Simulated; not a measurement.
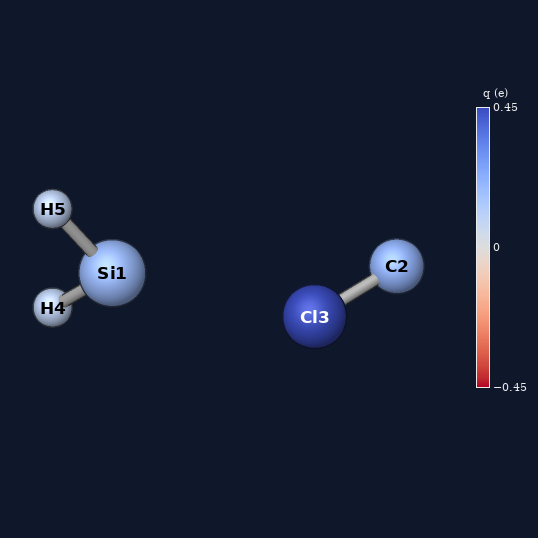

Atoms are coloured by their Mulliken charges. State: charge +1, singlet. The geometry was computed by an optimisation with PBE0-D4/def2-TZVP. No frequency run is at hand to confirm it as a minimum. Level of theory: RKS PBE0-D4/def2-TZVP.

Question: Which atom carries the highest charge (most positive or least negative)?

Answer: Cl3 (0.44 e).

Question: And the lowest?

Answer: H4, H5 (0.09 e).

Give the Mulliken charges atom by atom.

```
atom  value (e)
 Si1       0.18
  C2       0.20
 Cl3       0.44
  H4       0.09
  H5       0.09
```

Mulliken values depend strongly on the basis set and can even reverse the polarity of a bond.

Cost: the PBE0-D4/def2-TZVP run behind this (5 atoms in its input) took 16 s on 2 threads of Arm Neoverse V1. The host was shared, so the time is rough. The program was a development build.
